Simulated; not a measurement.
SiNH₄Cl and related structures: several calculations on one system

**1. Relaxation**

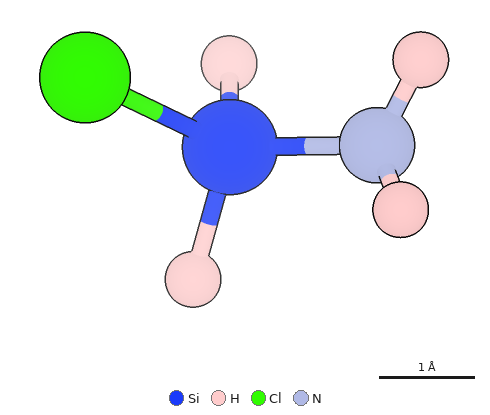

SiNH$_{4}$Cl, before the relaxation. The picture is a ball-and-stick view, seen at a tilt.

It is one of the separated products of a reaction.

These are results of RKS PBE0-D4/def2-TZVP, not measurements.

The input:
```yaml
crystal:
  periodic: [false, false, false]
  atoms:
    - {symbol: Si, position_ang: [-1.675799, -0.273109, 1.046656]}
    - {symbol: H, position_ang: [-2.069987, -0.554648, -0.351811]}
    - {symbol: H, position_ang: [-2.243674, -1.247124, 2.005023]}
    - {symbol: Cl, position_ang: [-2.589591, 1.540603, 1.502444]}
    - {symbol: N, position_ang: [0.013118, -0.285620, 1.153601]}
    - {symbol: H, position_ang: [0.553943, 0.236078, 0.461194]}
    - {symbol: H, position_ang: [0.460903, -0.301375, 2.055866]}
basis:
  gaussian: {orbitals: def2-TZVP}
hamiltonian: {xc: pbe0, dispersion: d4}
relax: {f_tol: 0.005, max_steps: 200}
```

Command:
```bash
dft run in.yaml --threads 8 --pin off --events-out ev --progress --plain --max-ram 19148MiB
```

Q: Predict the outcome.

A: H6 moves most after the best rigid fit: 0.040 Å. Largest moves by element: H 0.040 Å, Si 0.017 Å, Cl 0.015 Å, N 0.009 Å. Near-neighbour distances that change, for instance: N5–H6 1.022 → 1.007 Å, Si1–Cl4 2.081 → 2.072 Å, Si1–N5 1.692 → 1.701 Å. After 5 geometry steps the energy has fallen by 0.23 kcal/mol. Largest force component: 0.49 eV/Å at the start, 0.0004 eV/Å at the end.

Final geometry:

```xyz
7

Si   -1.6905   -0.2659    1.0412
H    -2.0678   -0.5476   -0.3598
H    -2.2293   -1.2514    2.0021
Cl   -2.5939    1.5366    1.5165
N     0.0066   -0.2791    1.1535
H     0.5663    0.1982    0.4651
H     0.4575   -0.2761    2.0544
```

**2. Relaxation**

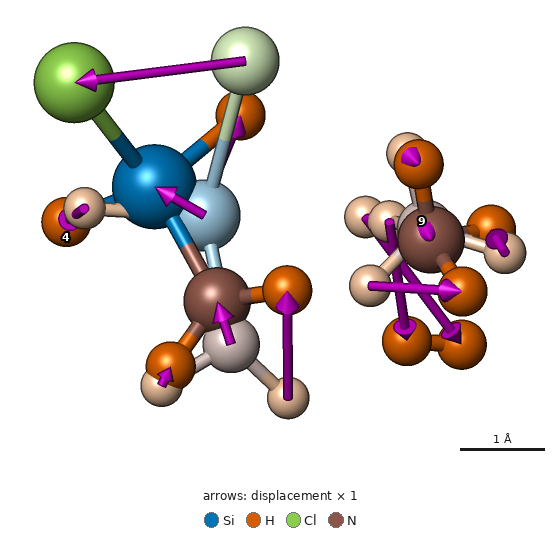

A relaxation of SiN₂H₉Cl (started from a transition state, displaced along its imaginary mode). The starting structure is drawn faded, the final one solid; purple arrows show the displacements, at their true length. The two geometries are superimposed by the best rigid fit.

The picture is a ball-and-stick view, seen at a tilt.

Computed with RKS PBE0-D4/def2-TZVP.

Input
```yaml
crystal:
  periodic: [false, false, false]
  atoms:
    - {symbol: Si, position_ang: [-1.170309, -0.537918, 0.625250]}
    - {symbol: H, position_ang: [-0.104061, -0.967765, -0.933931]}
    - {symbol: H, position_ang: [-1.745383, -1.907947, 0.397825]}
    - {symbol: H, position_ang: [-1.952747, 0.001694, 1.765998]}
    - {symbol: Cl, position_ang: [-1.972123, 0.874901, -0.754241]}
    - {symbol: H, position_ang: [1.306652, 1.063451, -0.263847]}
    - {symbol: N, position_ang: [0.399014, -0.366503, 1.341732]}
    - {symbol: H, position_ang: [0.332296, -0.324909, -1.060531]}
    - {symbol: N, position_ang: [1.070629, 0.885684, -1.230130]}
    - {symbol: H, position_ang: [1.149676, -1.018568, 1.128492]}
    - {symbol: H, position_ang: [0.373109, -0.156998, 2.326615]}
    - {symbol: H, position_ang: [1.903877, 0.865403, -1.804861]}
    - {symbol: H, position_ang: [0.409369, 1.589474, -1.538271]}
basis:
  gaussian: {orbitals: def2-TZVP}
hamiltonian: {xc: pbe0, dispersion: d4}
relax: {f_tol: 0.005, max_steps: 200}
```

Run as
```bash
dft run in.yaml --threads 8 --pin off --events-out ev --progress --plain --max-ram 19148MiB
```

Question: What did the optimiser do to the structure, and how much energy did it gain?

Answer: After 62 accepted moves (67 points after the start) the energy has fallen by 1.371 eV. Largest force component: 1.9 eV/Å at the start, 0.0033 eV/Å at the end. The line search rejected the trial steps at points 7, 14, 33, 53, 55 of the run, counted from 0. H2 moves most after the best rigid fit: 2.15 Å. Largest moves by element: H 2.15 Å, Cl 2.12 Å, Si 0.69 Å, N 0.55 Å. Some distances before and after: Si1–H2 1.937 → 4.330 Å, H8–N9 1.428 → 3.342 Å, Si1–Cl5 2.131 → 2.081 Å, Si1–N7 1.734 → 1.692 Å. Bond angles that change, for instance: H4–Si1–N7 97.1° → 109.7°, H4–Si1–Cl5 93.3° → 105.3°, H3–Si1–N7 119.9° → 108.9°.

**3. Reaction**

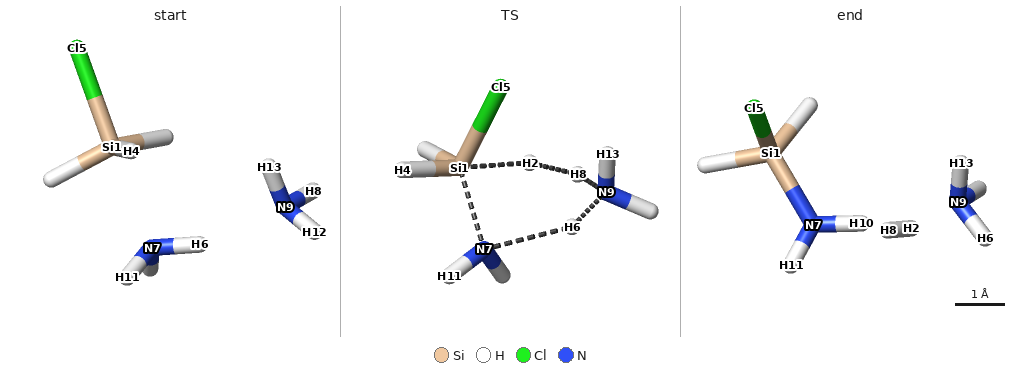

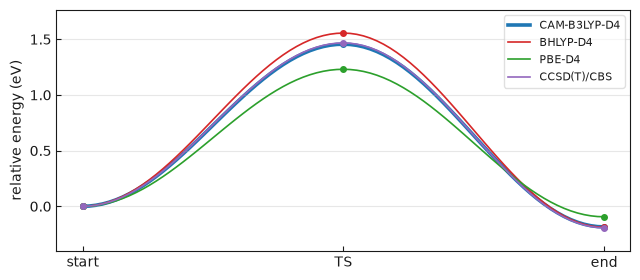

A reaction step of SiN2H9Cl, with its energy diagram. A stick model, seen at a tilt. Dashed sticks mark bonds that form or break.

Stationary points at PBE0-D4/def2-TZVP, single-point energies with CAM-B3LYP-D4, BHLYP-D4, PBE-D4, CCSD(T)/CBS (def2-TZVPP where no basis is named). The energies are electronic, without zero-point or thermal terms, and both ends are the minima reached downhill from the saddle, with any fragments still in contact. CCSD(T)/CBS stands for a frozen-core estimate: MP2 correlation extrapolated from def2-TZVPP and def2-QZVPP, CCSD(T) minus MP2 from the smaller set.

What happens, and what does it cost?

Answer. Counted by bonded pieces, the start holds NH₃ + NH₃ + SiH₃Cl and the end holds H₂ + NH₃ + SiH₄NCl. From the start over the saddle to the end, bonds form: N–Si (2.21 → 1.79 → 1.69 Å), H–H (3.42 → 1.27 → 0.75 Å), H–N (2.02 → 1.04 → 1.01 Å). Bonds break: H–Si (1.48 → 1.66 → 4.33 Å), H–N (1.03 → 2.01 → 3.67 Å), H–N (1.01 → 1.12 → 3.34 Å). The saddle has one imaginary mode, 231i cm⁻¹. With CAM-B3LYP-D4 the barrier is 1.46 eV from the start and 1.64 eV from the end, and the end lies 0.18 eV below the start.

| level | barrier from the start (eV) | barrier from the end (eV) | the end less the start (eV) |
| --- | --- | --- | --- |
| CAM-B3LYP-D4 | 1.46 | 1.64 | −0.18 |
| BHLYP-D4 | 1.56 | 1.74 | −0.19 |
| PBE-D4 | 1.23 | 1.32 | −0.09 |
| CCSD(T)/CBS | 1.47 | 1.66 | −0.19 |

Against CCSD(T)/CBS, CAM-B3LYP-D4 comes closest on the barrier from the start (−0.01 eV) and PBE-D4 misses most (−0.24 eV).

**4. Reaction**

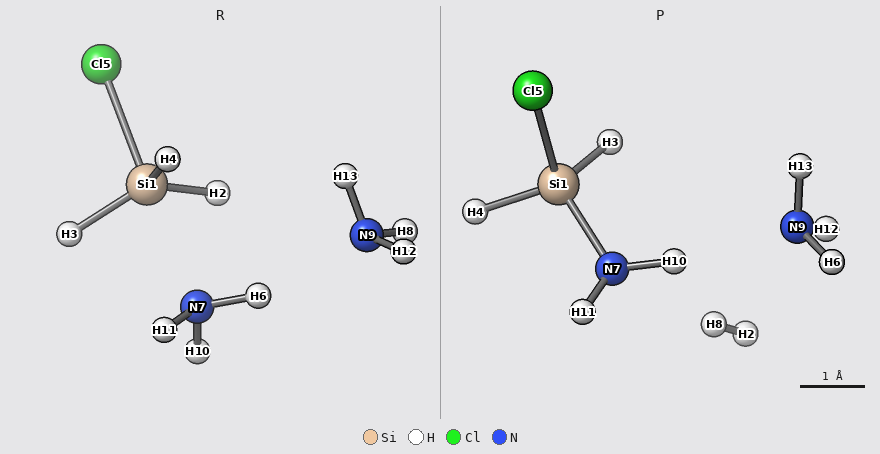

Reactant (R) and product (P) of one elementary step of SiN2H9Cl. A ball-and-stick model, seen at a tilt.

Stationary points at PBE0-D4/def2-TZVP, single-point energies with CCSD(T)/CBS, PBE-D4, wB97X-V (def2-TZVPP where no basis is named). The energies are electronic, without zero-point or thermal terms, and both ends are the minima reached downhill from the saddle, with any fragments still in contact. CCSD(T)/CBS stands for a frozen-core estimate: MP2 correlation extrapolated from def2-TZVPP and def2-QZVPP, CCSD(T) minus MP2 from the smaller set.

Q: Predict the saddle point between them and the barrier.

A: Counted by bonded pieces, R holds NH₃ + NH₃ + SiH₃Cl and P holds H₂ + NH₃ + SiH₄NCl. From R over the saddle to P, bonds form: Si1–N7 (2.21 → 1.79 → 1.69 Å), H2–H8 (3.42 → 1.27 → 0.75 Å), H6–N9 (2.02 → 1.04 → 1.01 Å). Bonds break: Si1–H2 (1.48 → 1.66 → 4.33 Å), H6–N7 (1.03 → 2.01 → 3.67 Å), H8–N9 (1.01 → 1.12 → 3.34 Å). The saddle has one imaginary mode, 231i cm⁻¹. With CCSD(T)/CBS the barrier is 33.8 kcal/mol from R and 38.3 kcal/mol from P, and P lies 4.4 kcal/mol below R.

```tsv
level	barrier from R (kcal/mol)	barrier from P (kcal/mol)	P less R (kcal/mol)
CCSD(T)/CBS	33.8	38.3	−4.4
PBE-D4	28.4	30.5	−2.2
wB97X-V	34.4	37.7	−3.3
```

Against CCSD(T)/CBS, wB97X-V comes closest on the barrier from R (+0.6 kcal/mol) and PBE-D4 misses most (−5.5 kcal/mol).

The saddle point in the same view, with dashed sticks for the bonds that form or break:

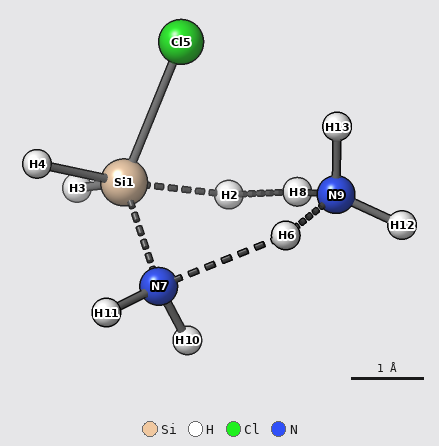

Wall time of the runs, where recorded: PBE-D4/def2-TZVPP (3 runs, 13 atoms), 1.4 to 1.5 s each; BHLYP-D4/def2-TZVPP (3 runs, 13 atoms), 1.7 s each; CAM-B3LYP-D4/def2-TZVPP (3 runs, 13 atoms), 2 s each; wB97X-V/def2-TZVPP (3 runs, 13 atoms), 4.4 to 4.6 s each; PBE0-D4/def2-TZVP relaxation (7 atoms), 4.9 s; PBE0-D4/def2-TZVP vibrational analysis (3 runs, 13 atoms), 84 to 95 s each; PBE0-D4/def2-TZVP (13 atoms), 1.9 min. They ran on 8 threads of Arm Neoverse V1. This isn't a like-for-like benchmark. The hosts were shared, and the program was a development build.
